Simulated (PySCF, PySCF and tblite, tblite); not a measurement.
# C₉H₁₅+: a path driven as a shift of bonds, and NMR exchange

How fast is a shift of bonds in C₉H₁₅+ (`C[C+]1C[C@@H](C)C[C@@H]2C[C@H]12`), and when do the exchanging lines merge?

Computed with tblite 0.8.0 (tight binding) and PySCF 2.14.0 (DFT, with response routines of our own); each step states its level. Atoms count from 0 throughout.

## 1. The starting structure

24 atoms, charge 1, multiplicity 1; geometry from: force field or distance geometry start.

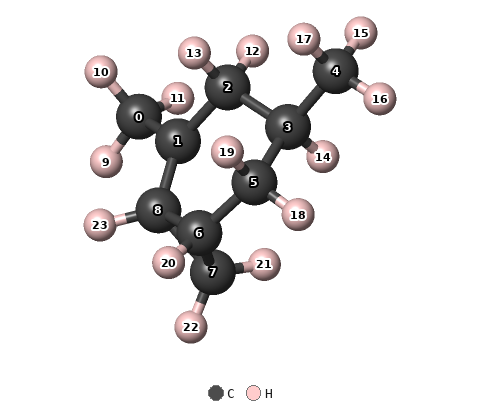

The starting geometry (carbon dark grey, hydrogen pink), atoms numbered.

## 2. GFN2-xTB relaxation, start minimum

The job: settings as JSON, then the geometry in Å.

```
{"job": {"xc": "GFN2-xTB", "basis": "xTB", "kind": "relax"}, "charge": 1, "multiplicity": 1}
C     -1.863100     2.044300     0.470600
C     -1.001800     0.855200     0.290300
C      0.497600     1.004900     0.451700
C      1.260000    -0.050800    -0.351800
C      2.765700     0.105900    -0.133900
C      0.811900    -1.474200     0.053300
C     -0.670300    -1.663200     0.043600
C     -1.535300    -1.206500    -1.091000
C     -1.581700    -0.486800     0.225900
H     -2.926800     1.801800     0.292500
H     -1.787500     2.437700     1.487500
H     -1.587400     2.831000    -0.230600
H      0.783000     2.004100     0.105200
H      0.748600     0.953800     1.511000
H      1.050600     0.095200    -1.410100
H      3.091500     1.103000    -0.451100
H      3.321800    -0.630300    -0.723700
H      3.042900    -0.020900     0.911100
H      1.275300    -2.206300    -0.609100
H      1.185800    -1.697700     1.072700
H     -0.951500    -2.590500     0.536200
H     -1.084900    -0.724800    -1.948400
H     -2.388600    -1.819900    -1.344500
H     -2.467500    -0.645200     0.850000
```

Started as:

```console
> OMP_NUM_THREADS=1 python ens_run.py task.json out
```

The driver reads the study from task.json and runs its stages one after another.

What it wrote:

```text
step      E/eV     max force
  0    -719.92540    2.261
  1    -720.09086    0.933
  2    -720.14604    0.618
  3    -720.17650    0.457
  4    -720.19717    0.319
  5    -720.21029    0.370
  6    -720.22513    0.321
  7    -720.23578    0.339
  8    -720.24235    0.207
  9    -720.24646    0.145
 10    -720.24987    0.140
 11    -720.25317    0.165
 12    -720.25617    0.135
 13    -720.25882    0.127
 14    -720.26169    0.136
 15    -720.26549    0.173
 16    -720.27033    0.207
 17    -720.27537    0.197
 18    -720.27972    0.182
 19    -720.28343    0.184
 20    -720.28712    0.174
 21    -720.29134    0.144
 22    -720.29608    0.147
 23    -720.30151    0.180
 24    -720.30800    0.206
 25    -720.31537    0.208
 26    -720.32271    0.184
 27    -720.32929    0.196
 28    -720.33533    0.203
 29    -720.34156    0.213
 30    -720.34806    0.189
 31    -720.35427    0.149
 32    -720.35989    0.183
 33    -720.36513    0.205
 34    -720.37005    0.147
 35    -720.37410    0.145
 36    -720.37670    0.141
 37    -720.37936    0.151
 38    -720.38188    0.127
 39    -720.38672    0.105
 40    -720.38844    0.090
 41    -720.39043    0.088
 42    -720.39171    0.097
 43    -720.39368    0.097
 44    -720.39550    0.092
 45    -720.39705    0.063
 46    -720.39826    0.061
 47    -720.39955    0.074
 48    -720.40091    0.091
 49    -720.40215    0.085
 50    -720.40325    0.084
 51    -720.40440    0.082
 52    -720.40564    0.092
 53    -720.40676    0.067
 54    -720.40762    0.058
 55    -720.40826    0.056
 56    -720.40902    0.058
 57    -720.40985    0.061
 58    -720.41059    0.063
 59    -720.41126    0.058
 60    -720.41209    0.057
 61    -720.41315    0.070
 62    -720.41422    0.066
 63    -720.41506    0.068
 64    -720.41579    0.068
 65    -720.41669    0.068
 66    -720.41785    0.082
 67    -720.41896    0.064
 68    -720.41975    0.058
 69    -720.42024    0.060
 70    -720.42079    0.057
 71    -720.42130    0.051
 72    -720.42198    0.064
 73    -720.42227    0.065
 74    -720.42299    0.055
 75    -720.42349    0.036
 76    -720.42384    0.036
 77    -720.42406    0.034
 78    -720.42434    0.035
 79    -720.42469    0.042
 80    -720.42505    0.038
 81    -720.42531    0.028
 82    -720.42552    0.034
 83    -720.42573    0.046
 84    -720.42593    0.035
 85    -720.42611    0.033
 86    -720.42624    0.022
 87    -720.42632    0.016
 88    -720.42641    0.015
 89    -720.42647    0.019
 90    -720.42653    0.018
 91    -720.42658    0.013
 92    -720.42662    0.012
 93    -720.42665    0.012
 94    -720.42667    0.010
 95    -720.42669    0.010
 96    -720.42671    0.009
 97    -720.42673    0.010
 98    -720.42676    0.012
 99    -720.42679    0.013
100    -720.42683    0.013
101    -720.42688    0.016
102    -720.42693    0.019
103    -720.42697    0.015
104    -720.42702    0.012
105    -720.42706    0.011
106    -720.42709    0.015
107    -720.42713    0.015
108    -720.42716    0.010
109    -720.42718    0.009
110    -720.42720    0.009
111    -720.42721    0.009
112    -720.42722    0.009
113    -720.42724    0.008
114    -720.42725    0.008
115    -720.42728    0.009
116    -720.42731    0.012
117    -720.42734    0.016
118    -720.42739    0.017
119    -720.42746    0.019
120    -720.42754    0.019
121    -720.42765    0.023
122    -720.42776    0.023
123    -720.42787    0.019
124    -720.42795    0.024
125    -720.42804    0.023
126    -720.42818    0.031
127    -720.42839    0.038
128    -720.42864    0.037
129    -720.42898    0.043
130    -720.42929    0.083
131    -720.42950    0.075
132    -720.43004    0.052
133    -720.43050    0.057
134    -720.43095    0.055
135    -720.43146    0.061
136    -720.43191    0.056
137    -720.43206    0.112
138    -720.43260    0.033
139    -720.43288    0.032
140    -720.43345    0.037
141    -720.43385    0.056
142    -720.43454    0.077
143    -720.43528    0.057
144    -720.43604    0.090
145    -720.43673    0.064
146    -720.43746    0.076
147    -720.43829    0.070
148    -720.43928    0.053
149    -720.43979    0.061
150    -720.44033    0.056
151    -720.44080    0.051
152    -720.44134    0.049
153    -720.44182    0.042
154    -720.44215    0.038
155    -720.44251    0.042
156    -720.44288    0.038
157    -720.44325    0.034
158    -720.44352    0.043
159    -720.44377    0.039
160    -720.44398    0.033
161    -720.44429    0.034
162    -720.44450    0.031
163    -720.44473    0.032
164    -720.44493    0.031
165    -720.44518    0.030
166    -720.44547    0.031
167    -720.44576    0.038
168    -720.44599    0.034
169    -720.44617    0.036
170    -720.44631    0.025
171    -720.44643    0.023
172    -720.44651    0.020
173    -720.44660    0.020
174    -720.44667    0.021
175    -720.44676    0.024
176    -720.44685    0.027
177    -720.44695    0.027
178    -720.44706    0.025
179    -720.44717    0.028
180    -720.44730    0.030
181    -720.44746    0.033
182    -720.44765    0.030
183    -720.44788    0.031
184    -720.44813    0.031
185    -720.44805    0.125
186    -720.44858    0.038
187    -720.44879    0.030
188    -720.44937    0.057
189    -720.44954    0.029
190    -720.44981    0.028
191    -720.45023    0.057
192    -720.45046    0.033
193    -720.45069    0.025
194    -720.45091    0.027
195    -720.45101    0.026
196    -720.45115    0.024
197    -720.45131    0.019
198    -720.45141    0.027
199    -720.45150    0.024
200    -720.45158    0.030
201    -720.45167    0.022
202    -720.45176    0.022
203    -720.45182    0.015
204    -720.45186    0.019
205    -720.45189    0.013
206    -720.45191    0.008
207    -720.45192    0.010
208    -720.45193    0.010
209    -720.45194    0.009
210    -720.45195    0.007
211    -720.45196    0.006
212    -720.45196    0.004
213    -720.45197    0.006
214    -720.45198    0.006
215    -720.45198    0.005
216    -720.45199    0.004
217    -720.45199    0.005
218    -720.45199    0.005
219    -720.45200    0.004
220    -720.45200    0.004
221    -720.45200    0.004
222    -720.45200    0.003
```

The energy fell by 0.527 eV, and the atoms moved 0.72 Å (root mean square).

## 3. Relaxed scan, to the middle

The job: settings as JSON, then the geometry in Å.

```
{"job": {"xc": "GFN2-xTB", "basis": "xTB", "coordinate": [["d", [14, 3], 1], ["d", [14, 1], -1]], "kind": "drive"}, "charge": 1, "multiplicity": 1}
C     -1.740661     1.885910     0.969115
C     -1.003603     0.850984     0.228950
C      0.429686     1.058864     0.006067
C      1.278137    -0.163274    -0.391819
C      2.719279     0.043349     0.066114
C      0.683349    -1.430540     0.226494
C     -0.759051    -1.624450    -0.137173
C     -1.309454    -1.147116    -1.396383
C     -1.661798    -0.328654    -0.129015
H     -1.846803     1.570131     2.011593
H     -1.222679     2.841802     0.969588
H     -2.754160     2.005721     0.588138
H      0.539097     1.833133    -0.763491
H      0.840642     1.524679     0.911407
H      1.288848    -0.271063    -1.478556
H      3.134071     0.949284    -0.367553
H      3.338021    -0.791881    -0.248871
H      2.778568     0.118553     1.149332
H      1.243894    -2.298786    -0.126890
H      0.784596    -1.400332     1.314422
H     -1.247183    -2.458120     0.353400
H     -0.676396    -0.661764    -2.121002
H     -2.160436    -1.652894    -1.827518
H     -2.687699    -0.433773     0.201209
```

What it wrote:

```text
point  coordinate     E/eV
  0     -1.841     -720.43222
  1     -1.697     -720.38126
  2     -1.555     -720.30434
  3     -1.413     -720.19827
  4     -1.272     -720.06141
  5     -1.132     -719.89361
  6     -0.940     -719.80161
  7     -0.785     -719.74305
  8     -0.632     -719.66839
  9     -0.470     -719.60934
 10     -0.308     -719.58027
 11     -0.151     -719.58020
 12     -0.001     -719.58272
```

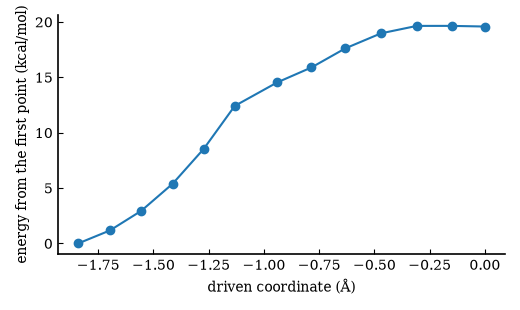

Energy along the scan.

## 4. Relaxed scan, from the middle, back

The job: settings as JSON, then the geometry in Å.

```
{"job": {"xc": "GFN2-xTB", "basis": "xTB", "coordinate": [["d", [14, 3], 1], ["d", [14, 1], -1]], "kind": "drive"}, "charge": 1, "multiplicity": 1}
C     -1.153141     2.051664    -0.167465
C     -0.632091     0.712221     0.261433
C      0.384396     0.600829     1.363605
C      1.048241    -0.038693     0.173910
C      2.345869     0.530263    -0.318445
C      0.793548    -1.528400     0.061986
C     -0.712035    -1.762825     0.088521
C     -1.538612    -1.289046    -1.072836
C     -1.516997    -0.496515     0.200972
H     -1.861955     2.391646     0.588179
H     -0.364739     2.797133    -0.239655
H     -1.677633     1.988733    -1.118646
H      0.823401     1.532225     1.704080
H      0.130169    -0.048493     2.192209
H      0.196910     0.410930    -0.644604
H      2.334773     1.617201    -0.343211
H      2.605948     0.157383    -1.306130
H      3.126280     0.222385     0.378047
H      1.234505    -1.929467    -0.853414
H      1.264554    -2.035796     0.906744
H     -1.035812    -2.652890     0.604913
H     -1.041008    -0.891635    -1.945880
H     -2.433032    -1.840850    -1.312547
H     -2.396644    -0.450166     0.827799
```

What it wrote:

```text
point  coordinate     E/eV
  0     -0.155     -719.58062
  1     -0.316     -719.58098
  2     -0.483     -719.61272
  3     -0.649     -719.67759
  4     -0.805     -719.75343
  5     -0.958     -719.82327
  6     -1.110     -719.88005
  7     -1.296     -720.09841
```

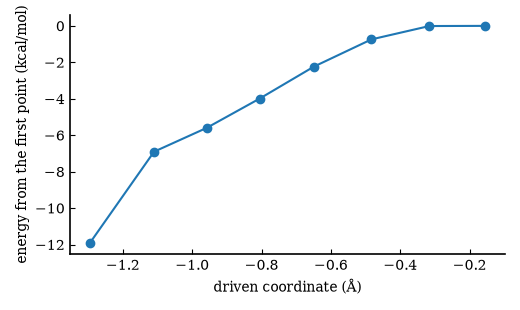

Energy along the scan.

## 5. Relaxed scan, from the middle, on

job is that of step 4.

What it wrote:

```text
point  coordinate     E/eV
  0      0.152     -719.57535
  1      0.315     -719.57660
  2      0.484     -719.61210
  3      0.650     -719.68404
  4      0.807     -719.76723
  5      0.959     -719.83938
  6      1.108     -719.89299
  7      1.258     -719.92570
```

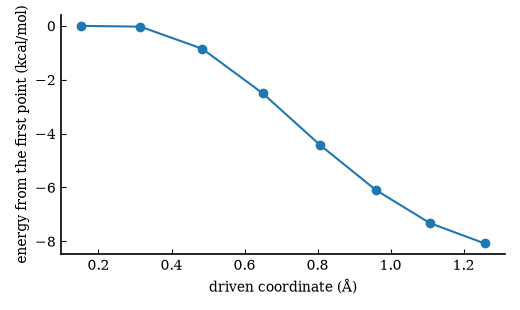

Energy along the scan.

## 6. Nudged elastic band, leg 1

The job: settings as JSON, then the geometry in Å.

```
{"job": {"xc": "GFN2-xTB", "basis": "xTB", "kind": "neb"}, "charge": 1, "multiplicity": 1}
C     -1.790190     1.860556     0.937256
C     -1.014443     0.851057     0.201565
C      0.431432     1.055386     0.078993
C      1.295825    -0.156169    -0.316512
C      2.706478     0.018939     0.239189
C      0.655639    -1.442763     0.209725
C     -0.762356    -1.608928    -0.250685
C     -1.228800    -1.076175    -1.521493
C     -1.655943    -0.306727    -0.246529
H     -1.269250     2.812317     1.006336
H     -2.778990     2.001382     0.502489
H     -1.957784     1.504643     1.958548
H      0.595478     1.860974    -0.647416
H      0.786593     1.477692     1.028200
H      1.374549    -0.218303    -1.404061
H      3.154853     0.936140    -0.133081
H      3.337758    -0.810069    -0.067315
H      2.697526     0.053403     1.326107
H      1.231288    -2.300530    -0.144868
H      0.689581    -1.458667     1.302149
H     -1.285436    -2.457162     0.174421
H     -0.547132    -0.568039    -2.183696
H     -2.053829    -1.555989    -2.026424
H     -2.701384    -0.416611     0.013545
```

What it wrote:

```text
image   E - E0 / eV
  0       0.0000
  1       0.0418
  2       0.2821
  3       0.5385
  4       0.8802
  5       0.5270
  6       0.4861
```

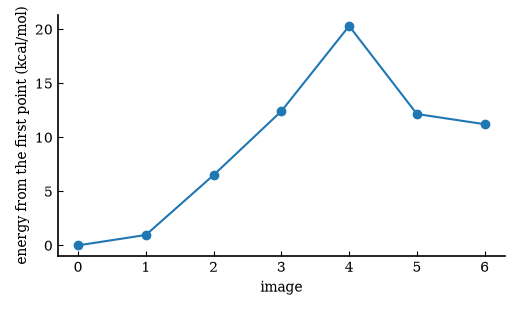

Energy along the band.

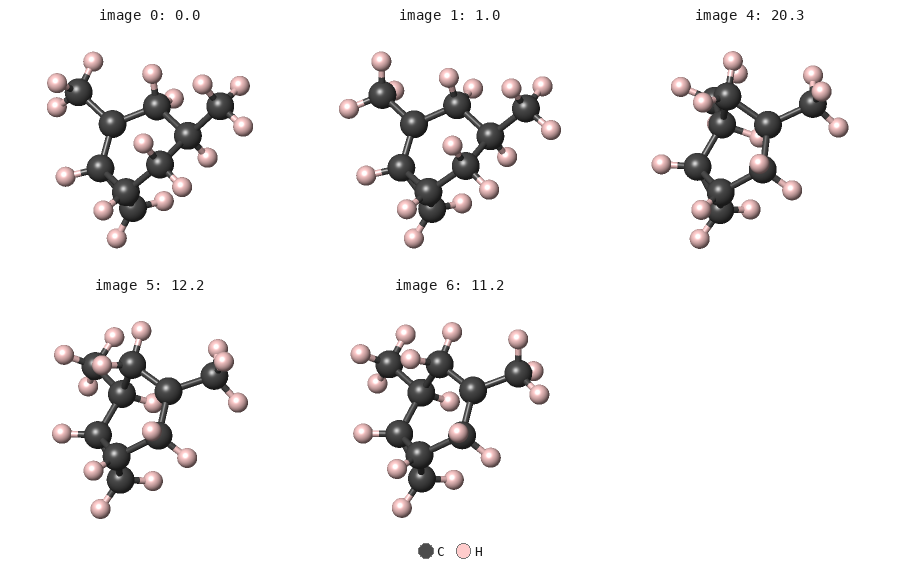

Images along the band, with energies in kcal/mol.

## 7. Saddle search, leg 1

The job: settings as JSON, then the geometry in Å.

```
{"job": {"xc": "GFN2-xTB", "basis": "xTB", "kind": "saddle"}, "charge": 1, "multiplicity": 1}
C     -1.145656     2.079328    -0.151721
C     -0.609794     0.710616     0.190085
C      0.363275     0.583216     1.354527
C      1.087437    -0.068924     0.234224
C      2.368648     0.506688    -0.259762
C      0.800051    -1.535638     0.052179
C     -0.709891    -1.761931     0.062922
C     -1.525072    -1.304183    -1.112299
C     -1.512311    -0.492295     0.147231
H     -1.835396     2.389269     0.631991
H     -0.351335     2.819459    -0.211356
H     -1.683682     2.061598    -1.096746
H      0.784335     1.516438     1.711982
H      0.038241    -0.052560     2.168565
H      0.154327     0.462604    -0.685133
H      2.365699     1.594307    -0.247899
H      2.629974     0.152963    -1.254558
H      3.151549     0.178981     0.427861
H      1.248323    -1.912010    -0.870633
H      1.255350    -2.078426     0.884628
H     -1.041402    -2.644141     0.588922
H     -1.021416    -0.914442    -1.985451
H     -2.418583    -1.857909    -1.351611
H     -2.392672    -0.433007     0.772053
```

What it wrote:

```text
step      E/eV     max force
  0    -719.57179   0.0431
  1    -719.57422   0.0284
  2    -719.57425   0.0041
lowest wavenumbers (cm-1): -307.3 152.8 179.0 195.2 202.2 237.8
```

Point group C1; 1 imaginary mode, 307i cm⁻¹, carried by C3, C1, H14, C0. It was not shown to link both ends.

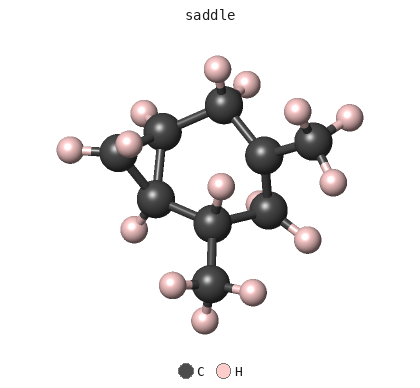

The saddle point.

## 8. Saddle search, leg 1

The job: settings as JSON, then the geometry in Å.

```
{"job": {"xc": "GFN2-xTB", "basis": "xTB", "kind": "saddle"}, "charge": 1, "multiplicity": 1}
C     -1.146898     2.061704    -0.160922
C     -0.610257     0.707848     0.223183
C      0.386794     0.596450     1.360148
C      1.078776    -0.058993     0.211540
C      2.347873     0.521639    -0.319480
C      0.803510    -1.535919     0.063710
C     -0.705158    -1.765094     0.090012
C     -1.531387    -1.303915    -1.076723
C     -1.508522    -0.496606     0.186949
H     -1.841906     2.385333     0.612661
H     -0.359371     2.807697    -0.234108
H     -1.684942     2.018074    -1.105459
H      0.817270     1.531598     1.701943
H      0.089363    -0.037171     2.186435
H      0.161727     0.432221    -0.657653
H      2.327360     1.609085    -0.334063
H      2.585152     0.153061    -1.314998
H      3.153634     0.218670     0.351259
H      1.245010    -1.925647    -0.857156
H      1.266563    -2.063281     0.901056
H     -1.030092    -2.649479     0.616199
H     -1.035176    -0.909120    -1.951920
H     -2.425993    -1.857616    -1.311610
H     -2.383331    -0.440538     0.818997
```

What it wrote:

```text
step      E/eV     max force
  0    -719.57535   0.0915
  1    -719.57367   0.1114
  2    -719.57418   0.0353
  3    -719.57425   0.0117
  4    -719.57426   0.0061
  5    -719.57425   0.0082
  6    -719.57426   0.0000
lowest wavenumbers (cm-1): -306.9 152.9 179.1 195.2 204.2 237.9
```

Point group C1; 1 imaginary mode, 307i cm⁻¹, carried by C3, C1, H14, C0. It was not shown to link both ends.

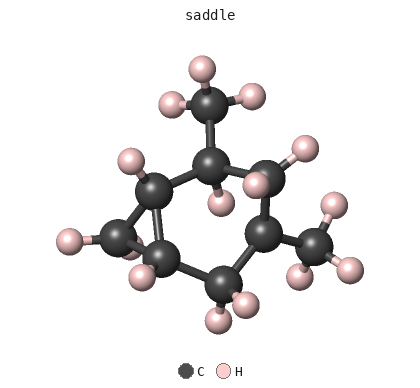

The saddle point.

## 9. Shieldings, start: PBE0/pcSseg-1

The job: settings as JSON, then the geometry in Å.

```
{"job": {"kind": "nmr", "xc": "PBE0", "basis": "pcSseg-1", "pop": false}, "charge": 1, "multiplicity": 1}
C     -1.740661     1.885910     0.969115
C     -1.003603     0.850984     0.228950
C      0.429686     1.058864     0.006067
C      1.278137    -0.163274    -0.391819
C      2.719279     0.043349     0.066114
C      0.683349    -1.430540     0.226494
C     -0.759051    -1.624450    -0.137173
C     -1.309454    -1.147116    -1.396383
C     -1.661798    -0.328654    -0.129015
H     -1.846803     1.570131     2.011593
H     -1.222679     2.841802     0.969588
H     -2.754160     2.005721     0.588138
H      0.539097     1.833133    -0.763491
H      0.840642     1.524679     0.911407
H      1.288848    -0.271063    -1.478556
H      3.134071     0.949284    -0.367553
H      3.338021    -0.791881    -0.248871
H      2.778568     0.118553     1.149332
H      1.243894    -2.298786    -0.126890
H      0.784596    -1.400332     1.314422
H     -1.247183    -2.458120     0.353400
H     -0.676396    -0.661764    -2.121002
H     -2.160436    -1.652894    -1.827518
H     -2.687699    -0.433773     0.201209
```

What it wrote:

```text
coarse grid: 19080 points
cycle   1  E = -351.1273400638  dE =  1.524e+00  |g| = 4.208e-01  |ddm| = 4.322e+00
cycle   2  E = -351.1097224692  dE =  1.762e-02  |g| = 5.073e-01  |ddm| = 9.786e-01
cycle   3  E = -351.1717653748  dE = -6.204e-02  |g| = 8.637e-02  |ddm| = 5.027e-01
cycle   4  E = -351.1733357652  dE = -1.570e-03  |g| = 3.861e-02  |ddm| = 1.128e-01
cycle   5  E = -351.1737116024  dE = -3.758e-04  |g| = 8.160e-03  |ddm| = 4.142e-02
cycle   6  E = -351.1737275356  dE = -1.593e-05  |g| = 2.501e-03  |ddm| = 1.023e-02
cycle   7  E = -351.1737290744  dE = -1.539e-06  |g| = 2.892e-04  |ddm| = 2.959e-03
final grid: 181456 points
cycle   8  E = -351.2296003328  dE = -7.261e-05  |g| = 9.798e-03  |ddm| = 5.143e-02
cycle   9  E = -351.2295944915  dE =  5.841e-06  |g| = 1.104e-02  |ddm| = 1.969e-02
cycle  10  E = -351.2296256094  dE = -3.112e-05  |g| = 9.853e-04  |ddm| = 1.128e-02
cycle  11  E = -351.2296258150  dE = -2.056e-07  |g| = 3.380e-04  |ddm| = 1.282e-03
cycle  12  E = -351.2296258409  dE = -2.591e-08  |g| = 1.068e-04  |ddm| = 3.839e-04
cycle  13  E = -351.2296258436  dE = -2.667e-09  |g| = 3.739e-05  |ddm| = 1.429e-04
cycle  14  E = -351.2296258439  dE = -3.425e-10  |g| = 3.915e-06  |ddm| = 3.381e-05
converged SCF energy = -351.2296258439

GIAO shielding tensors (ppm)
atom      isotropic    diamagn.    paramagn.     s11        s22        s33       span
  0 C      144.197     246.868    -102.671    110.074    145.018    177.498     67.424
  1 C     -116.824     262.587    -379.410   -286.354   -223.520    159.402    445.756
  2 C      127.486     253.653    -126.168     97.587    121.492    163.378     65.792
  3 C      152.201     250.950     -98.749    134.968    155.230    166.405     31.437
  4 C      164.237     244.346     -80.109    145.757    158.312    188.644     42.886
  5 C      152.699     248.189     -95.490    140.068    155.473    162.555     22.486
  6 C      110.832     254.753    -143.921     66.450    108.396    157.651     91.201
  7 C      133.139     255.595    -122.457    101.506    124.536    173.374     71.868
  8 C      120.814     257.708    -136.895     44.520    147.349    170.572    126.052
  9 H       28.278      27.406       0.871     25.416     26.262     33.155      7.739
 10 H       28.338      28.131       0.207     24.061     28.227     32.727      8.666
 11 H       28.028      26.978       1.050     23.947     27.220     32.916      8.969
 12 H       27.980      31.017      -3.037     23.991     26.889     33.060      9.069
 13 H       28.565      33.226      -4.661     23.099     29.627     32.969      9.870
 14 H       29.218      33.293      -4.076     24.587     29.409     33.658      9.072
 15 H       30.058      27.973       2.086     25.324     27.406     37.444     12.121
 16 H       30.050      27.604       2.446     24.967     27.391     37.793     12.826
 17 H       30.812      29.268       1.544     26.859     28.776     36.803      9.944
 18 H       29.106      30.344      -1.238     24.063     27.691     35.565     11.501
 19 H       30.164      32.371      -2.207     25.464     28.988     36.039     10.575
 20 H       27.183      30.872      -3.688     21.608     25.689     34.253     12.645
 21 H       27.894      32.306      -4.412     22.380     28.993     32.310      9.929
 22 H       27.809      30.029      -2.220     23.290     24.240     35.898     12.609
 23 H       27.748      33.476      -5.727     21.705     27.522     34.018     12.313
```

Run time: 70 s. Hardware: 1 thread of Arm Neoverse N1, shared host; peak memory 1.1 GiB.

This run: HOMO -13.07 eV, LUMO -7.35 eV.

(Continued in part 2 of 2.)
